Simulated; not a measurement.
## Electronic structure of H$_{5}$NOSn in real space

Input file:

```
crystal:
  periodic: [false, false, false]
  atoms:
    - {symbol: Sn, position_ang: [-1.020316, 0.357878, 0.289409]}
    - {symbol: N, position_ang: [1.024636, -0.342985, -0.091367]}
    - {symbol: O, position_ang: [-0.854309, 0.149223, -1.582370]}
    - {symbol: H, position_ang: [0.442952, -0.237240, -1.118125]}
    - {symbol: H, position_ang: [-0.915844, 1.886350, 1.053686]}
    - {symbol: H, position_ang: [-1.797268, -0.806154, 1.275638]}
    - {symbol: H, position_ang: [1.303833, -1.286162, 0.151092]}
    - {symbol: H, position_ang: [1.816215, 0.278989, 0.022038]}
basis:
  gaussian: {orbitals: def2-TZVPP}
hamiltonian: {xc: pbe0, dispersion: d4}
output: {orbitals: {seedname: orbitals}}
```

Launched as:

```sh
dft run in.yaml --threads 4 --pin off --events-out ev --progress --plain --max-ram 9574MiB
```

A transition-state structure; geometry: PBE0-D4/def2-TZVP; core potentials replace the inner electrons of Sn.

The calculation used an electronic-structure code, RKS PBE0-D4/def2-TZVPP.

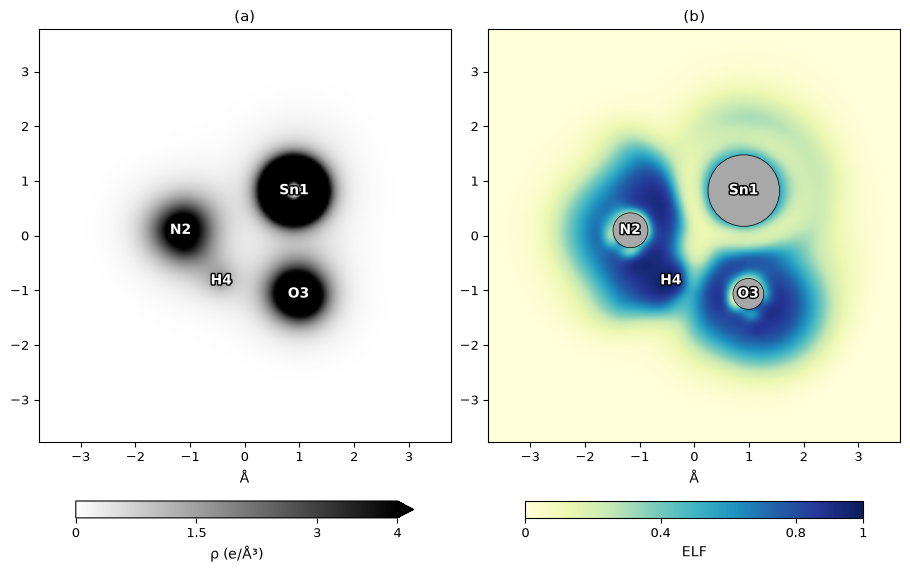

Figure 1. (a) electron density; (b) ELF on the plane of atoms N2, Sn1 and H4. Grey discs cover the atomic cores in the ELF map.

Q: What does the map show?

A: The plane passes through Sn, N, O and H nuclei. Sn–O (1.89 Å): the density is about 1 e/Å³ at the midpoint; the ELF peaks at about 0.75 in the valence shell of O, 0.6 Å from its nucleus, and drops to about 0.20 between the two atoms. Sn–N (2.20 Å): ρ at the midpoint is about 0.54 e/Å³; the ELF peaks at about 0.90 in the valence shell of N, 0.6 Å from its nucleus, and drops to about 0.15 between the two atoms. The ELF also peaks beside O3, away from the bonds: lone-pair regions.

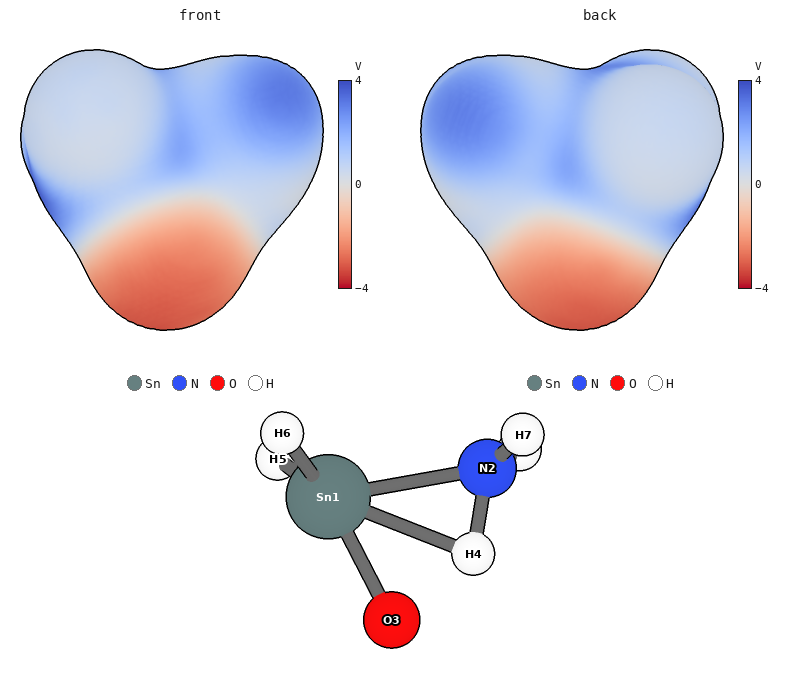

Figure 2. The molecular electrostatic potential painted on the density surface at 0.004 e/bohr³, seen from the front and from behind; the colour scale runs from red (negative) to blue (positive). The bare structure is drawn below in the same view.

Q: Describe the electrostatic potential map.

A: The most negative region (about −3.1 V) lies over O3, the most positive (about +3.4 V) over Sn1. O3 is a likely acceptor of a hydrogen bond.

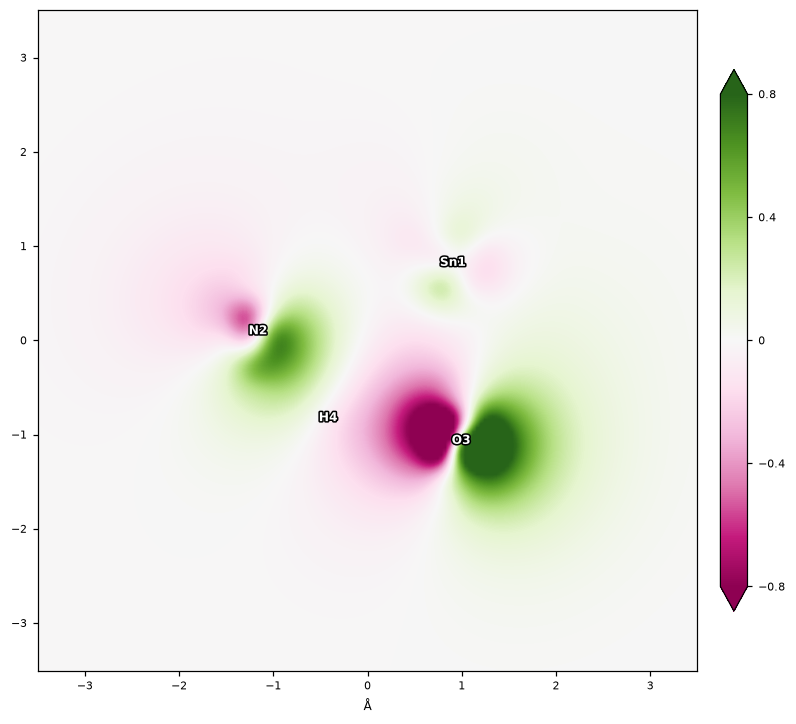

Figure 3. The HOMO−1 on the plane of atoms N2, Sn1 and O3 (values in Å⁻³ᐟ²; the overall sign is arbitrary).

Q: Where does this orbital lie, and at what energy?

A: Its weight (Hirshfeld) is mainly on O3 (about 70 %), N2 (about 15 %) and Sn1 (about 10 %); largely a lone pair of O3. Its energy is −6.84 eV.

Cost: the PBE0-D4/def2-TZVPP run behind this (8 atoms in its input) took 4.1 s of wall time on 4 threads of Intel Xeon at 2.5 GHz. The host was shared, so the time is rough. The program was a development build.
